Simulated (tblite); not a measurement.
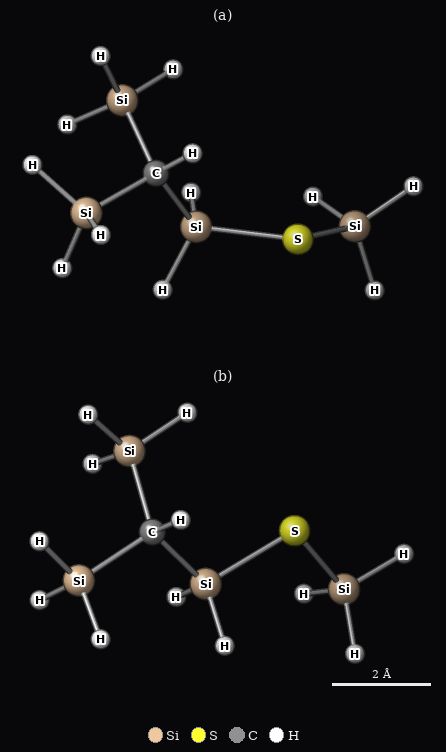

The structure of CH12SSi4 before (top) and after (bottom) a relaxation, at one scale.

Style: ball-and-stick. Shown at a tilt.

The calculation used tblite, GFN2-xTB geometry optimisation, gas phase. 

> What changed between the two?

The atom that moves furthest after the best rigid fit is an H atom (1.60 Å). Largest moves by element: H 1.60 Å, S 1.52 Å, Si 0.32 Å, C 0.09 Å. Among the contacts that change: C–Si 1.869 → 1.911 Å, C–H 1.125 → 1.094 Å, S–Si 2.166 → 2.136 Å, H–Si 1.479 → 1.451 Å. Bond angles that change, for instance: Si–S–Si 111.8° → 103.0°, S–Si–H 111.9° → 103.2°, C–Si–H 106.1° → 112.7°. Among other motions, groups turn about C–Si by about 60°, S–Si by about 45°, C–Si by about 40°. After 197 geometry steps the energy has fallen by 0.458 eV. Cost: 2.1 s on 1 thread of Arm Neoverse V1, with other jobs on the host.
